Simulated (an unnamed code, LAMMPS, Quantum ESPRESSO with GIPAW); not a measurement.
# Reading the 29Si spectrum of a model silicate glass

The model is a silicate glass of 33 atoms, Si8Li6O19, relaxed by DFT. Its 29Si parameters were calculated by GIPAW (PBE, shifts against TMS).

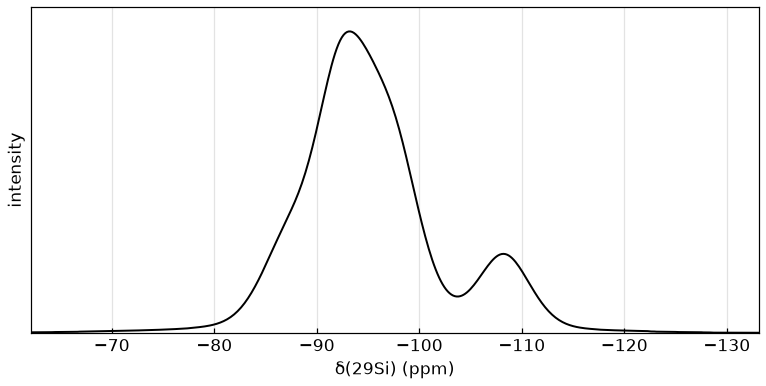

Simulated spectrum: 29Si MAS at 25 kHz, 14.1 T (119.4 MHz), lines broadened by 6 ppm; rigid lattice, with dipolar and J couplings left out. Well-separated maxima, weaker and overlapping ones left out (ppm: height): -93.1: 1.00, -108.2: 0.26.

| line | δ_iso (ppm) | span on the shift scale (ppm) |
| --- | --- | --- |
| 1 | -87.0 | 104.4 |
| 2 | -91.9 | 69.3 |
| 3 | -92.1 | 78.7 |
| 4 | -92.7 | 88.5 |
| 5 | -94.9 | 106.6 |
| 6 | -97.2 | 32.4 |
| 7 | -98.2 | 33.3 |
| 8 | -108.3 | 43.8 |

Which structural unit stands behind each line?

In the model: Q2: line 1; Q3: lines 2, 3, 4, 5; Q4: lines 6, 7, 8. Some classes lie closer than the error of the calculation, or overlap, so these parameters alone don't settle every line.

| atom | surroundings | further | mean bond (Å) | bridge angle (°) | δ_iso (ppm) |
| --- | --- | --- | --- | --- | --- |
| Si1 | Q2 | next 2 Si | 1.644 | 145 | -87.0 |
| Si8 | Q3 | next 3 Si | 1.642 | 137 | -91.9 |
| Si3 | Q3 | next 3 Si | 1.643 | 140 | -92.1 |
| Si6 | Q3 | next 3 Si | 1.647 | 139 | -92.7 |
| Si5 | Q3 | next 3 Si | 1.637 | 144 | -94.9 |
| Si2 | Q4 | next 4 Si | 1.642 | 135 | -97.2 |
| Si4 | Q4 | next 4 Si | 1.635 | 136 | -98.2 |
| Si7 | Q4 | next 4 Si | 1.629 | 147 | -108.3 |

The mean 29Si shift falls with the number of bridging anions, by 6 to 8 ppm per bridge from Q2 to Q4, the order on which Qn assignments rest, though with so few atoms angles weigh in as well. The shares of structural units belong to this one small cell, cooled at 100 K/ps, and are not those of a real glass. The k mesh (2×2×2, shifted) is coarse and was not converged for this cell. The reference line of 29Si has a scatter of 1.4 ppm.

Wall times in the study that this comes from, which may hold more runs than are used here (PBE, Li6Si8O19, 33 atoms, k-mesh 2×2×2, cutoff 50 Ry), all on 4 MPI ranks of Intel Xeon Platinum 8375C at 2.90GHz (Ice Lake), shared host:

| program | run | wall time |
| --- | --- | --- |
| Quantum ESPRESSO's pw.x | SCF | 3.3 min |
| Quantum ESPRESSO's gipaw.x | NMR shieldings | 30 min |

Each time is that of one step. Some steps read the files of earlier runs, which need not all be listed here.

[Hosts, paths, dates, database ids (printed as entryN), source tags and the programs' standing remarks are cut or masked in the printed files.]

[Where a shifted k mesh is named, it is that of the shielding runs; field gradients and relaxations by the unnamed code can have run on the unshifted mesh.]

[This study's Quantum ESPRESSO runs used a patched development version (8.0dev).]
